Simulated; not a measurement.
**Run report: Ge, single-point calculation**

- system: Ge (Pm-3m, 1 atom in the cell)
- method: DFT, LDA, all-electron LAPW

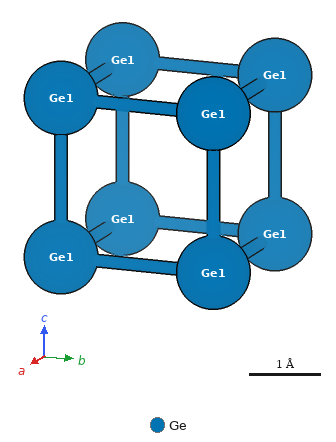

*The structure (ball-and-stick view of the cell of the calculation, seen slightly off an axis; atoms are numbered from 1 in the order of the input). An atom can appear more than once, as a periodic image.*

Near neighbours in the periodic cell (some may lie outside the picture): Ge has 6 Ge at 2.32 Å.

The input:
```yaml
crystal:
  lattice:
    - [2.3246147082, 0.0, 0.0]
    - [0.0, 2.3246147082, 0.0]
    - [0.0, 0.0, 2.3246147082]
  atoms:
    - { symbol: Xx, position: [0.0, 0.0, 0.0] }
kpoints:
  mp_grid: { grid: [15, 15, 15] }
scf:
  occupations: { method: fermi_dirac, width: 0.08 }
  max_iter: 75
hamiltonian:
  xc: lda
  pseudopotentials: { kind: all_electron, lapw: { basis_error: 0.001 } }
output:
  forces: true
  stress: true
  eigenvalues: true
  populations: true
```

Machine: 1 thread of Arm Neoverse V2, 112 GiB of memory available, shared host.

Run as:
```bash
dft run input.yaml --threads 1 --pin off --max-ram 2048MiB --backend cpu --events-out ev --progress --plain --runs-dir out
```

Output:
```
Error: YAML parse error: error: line 7 column 17: `Xx` is not an element symbol (H … Og, case-exact)
 --> <input>:7:17
  |
5 |     - [0.0, 0.0, 2.3246147082]
6 |   atoms:
7 |     - { symbol: Xx, position: [0.0, 0.0, 0.0] }
  |                 ^ `Xx` is not an element symbol (H … Og, case-exact)
8 | kpoints:
9 |   mp_grid: { grid: [15, 15, 15] }
  |
```

Outcome:

- outcome: refused by the program
- space group (tolerance 0.01 Å): Pm-3m (221)

This input holds a deliberate fault: an unknown element (`crystal.atoms[0].symbol`). The program refused the input: “YAML parse error: error: line 7 column 17: `Xx` is not an element symbol (H … Og, case-exact) --> <input>:7:17 | 5 | - [0.0, 0.0, 2.3246147082] 6 | atoms: 7 | - { symbol: Xx, position: [0.0, 0.0, 0.0] } | ^ `Xx` is not an element symbol (H … Og, case-exact) 8 | kpoints: 9 | mp_grid: { grid: [15, 15, 15] } |”

The run behind this lasted 0.02 s of wall time on one thread of Arm Neoverse V2. The machine was shared with other jobs. The program was a development build.
